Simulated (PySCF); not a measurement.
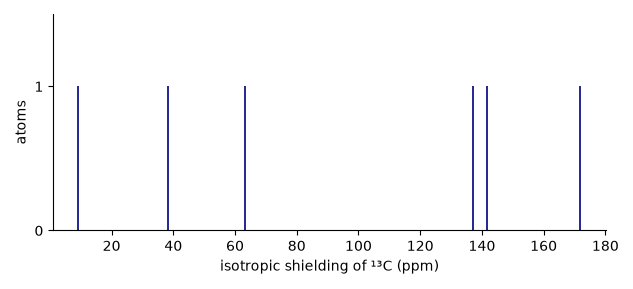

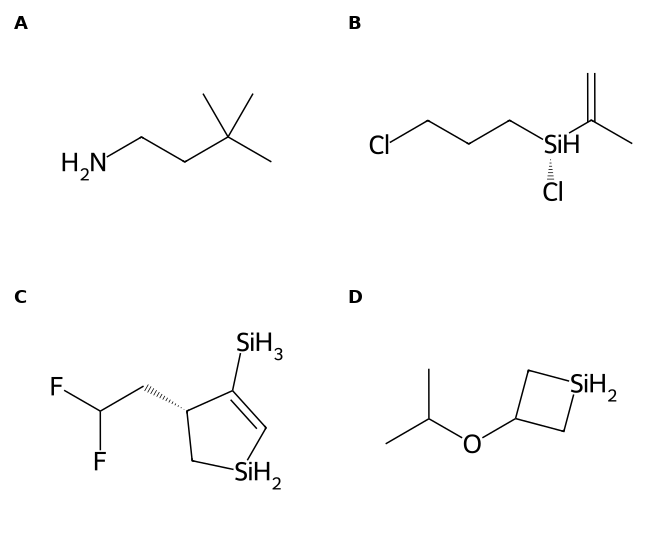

The sticks are computed shieldings of one of the molecules, for one fixed geometry (GFN2-xTB) with near-equal lines merged to their mean. Low shielding means a high chemical shift. Method: GIAO PBE0/pcSseg-1 NMR shielding, non-relativistic, gas phase (PySCF 2.14.0).

**Match the spectrum to a structure.**

C, `FC(F)C[C@H]1C[SiH2]C=C1[SiH3]`. Its 6 C atoms give lines at 9.2, 38.2, 63.4, 137.2, 141.7, 171.9 ppm.

The geometry is semi-empirical. Around Si such bond lengths and angles can be off by a tenth of an ångström or more and by several degrees, and values that hang on the shape move with them.

Cost: 4 timed runs behind this (PBE0/pcSseg-1 NMR shielding; inputs of 21 to 22 atoms) took 50 s to 3.2 min of wall time each, on one thread of Arm Neoverse N1 or Intel Xeon at 2.5 GHz. The hosts were shared with other jobs.
